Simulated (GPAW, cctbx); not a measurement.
# OsO₂: does the functional change the density? PBE, LDA and revPBE

OsO₂, tetragonal, space group P4₂/mnm (No. 136); a = 4.500 Å and c = 3.197 Å. The same cell was run with PBE, LDA and revPBE in GPAW, and the bars show how far three structure factors of the conventional cell lie from those by PBE. The cell and the atoms were relaxed with PBE first. Core electrons are frozen as in free atoms.

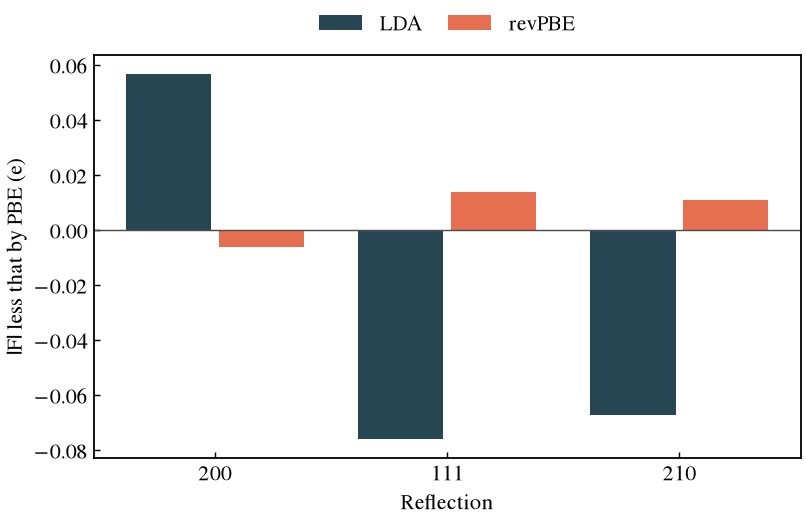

| functional | F(200) (e) | F(111) (e) | F(210) (e) |
| --- | --- | --- | --- |
| PBE | 109.010 | 18.751 | 12.670 |
| LDA | 109.067 | 18.675 | 12.603 |
| revPBE | 109.004 | 18.765 | 12.681 |

The largest difference is −0.076 e, by LDA on 111. For comparison, bonding itself changes |F| of 111 by 0.579 e with PBE, so the choice of functional is a small correction to it.

Unless a measurement is named, the values are calculated.

What the underlying runs cost (OsO2), on shared hosts:

| program | run | level | atoms | k-mesh | cutoff | hardware | runs | wall time |
| --- | --- | --- | --- | --- | --- | --- | --- | --- |
| GPAW | SCF and density | PBE | 6 | 6×4×4 | 550 eV | 4 MPI ranks of Intel Xeon 6975P-C (Granite Rapids) | 1 | 12 s |
| cctbx | structure factors | – | – | – | – | 1 thread of Intel Xeon 6975P-C (Granite Rapids) | 3 | 0.2 to 0.22 s each |
| GPAW | SCF and density | LDA | 6 | 6×4×4 | 550 eV | 4 MPI ranks of Intel Xeon 6975P-C (Granite Rapids) | 1 | 11 s |
| GPAW | SCF and density | revPBE | 6 | 6×4×4 | 550 eV | 4 MPI ranks of Intel Xeon 6975P-C (Granite Rapids) | 1 | 12 s |

Each time is that of one step. Some steps read the files of earlier runs, which need not all be listed here.
